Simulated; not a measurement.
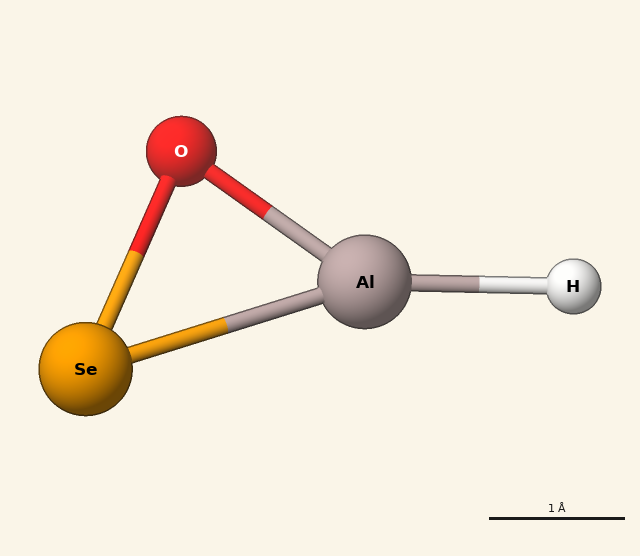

The computed structure is the end point of a PBE0-D4/def2-TZVP optimisation. No frequency run is at hand to confirm it as a minimum.

> Which formula does it have?

AlHOSe, 4 atoms: 1 aluminium, 1 hydrogen, 1 oxygen and 1 selenium.

> Give the symmetry (Schoenflies symbol).

Cs.

> How many atoms are distinct by symmetry?

4: 1 O, 1 Al, 1 Se, 1 H.

> How many bonds of each kind are drawn?

1 Al–O, 1 Al–Se, 1 O–Se, 1 Al–H.

> Give a SMILES string for it.

[O]1[AlH][Se]1

The parts below concern this one geometry. Atoms keep their numbers from picture to picture.

Geometry

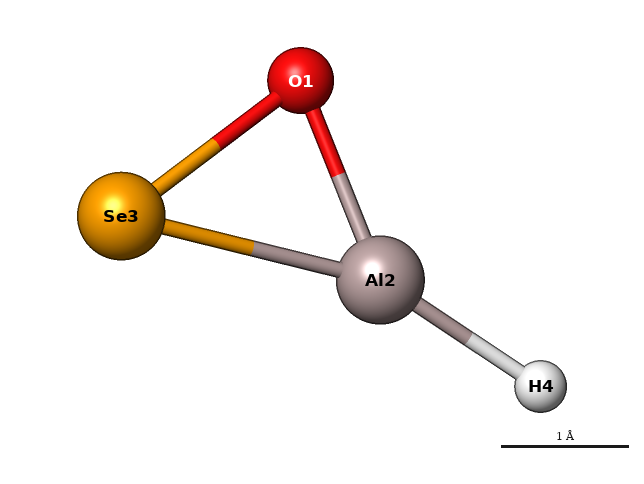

Atoms carry their numbers in the input. No frequency run is at hand to confirm it as a minimum.

Which atoms are bonded, and how long are the bonds?

```csv
bond,length (Å)
O1–Al2,1.706
O1–Se3,1.952
Al2–Se3,2.234
Al2–H4,1.562
```

Charges

The questions are on Mulliken charges. No frequency run is at hand to confirm it as a minimum. Method: RKS PBE0-D4/def2-TZVP.

Give the Mulliken charges atom by atom.

```json
{"atom": "O1", "value (e)": "−0.40"}
{"atom": "Al2", "value (e)": "0.42"}
{"atom": "Se3", "value (e)": "−0.01"}
{"atom": "H4", "value (e)": "−0.02"}
```

Electronic properties

No frequency run is at hand to confirm it as a minimum. Properties computed with RKS PBE0-D4/def2-TZVPP.

> Estimate the LUMO energy (Kohn–Sham orbital).

−2.05 eV.

> Estimate the HOMO energy (Kohn–Sham orbital).

−6.22 eV.

Dipole moment

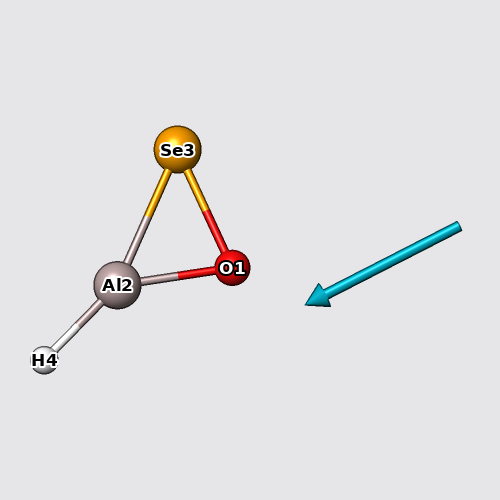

The arrow beside the molecule shows the direction of the dipole moment, from the negative to the positive end (its length means nothing). No frequency run is at hand to confirm it as a minimum. Properties computed with RKS PBE0-D4/def2-TZVP.

> Estimate the dipole moment.

3.31 D; it points from the side of O1, Se3 to the side of H4 (the outermost atoms at the two ends).

Mulliken values depend strongly on the basis set and can even reverse the polarity of a bond.

Wall times with 4 atoms in the input: PBE0-D4/def2-TZVPP, 1.4 s; PBE0-D4/def2-TZVP relaxation, 12 s. They ran on 2 threads of Arm Neoverse V2. Launch command: `dft run in.yaml --threads 2 --pin off --events-out ev --progress --plain --max-ram 4352MiB`. Each time covers all that its run computed. The hosts were shared, so the times are rough. The program was a development build.
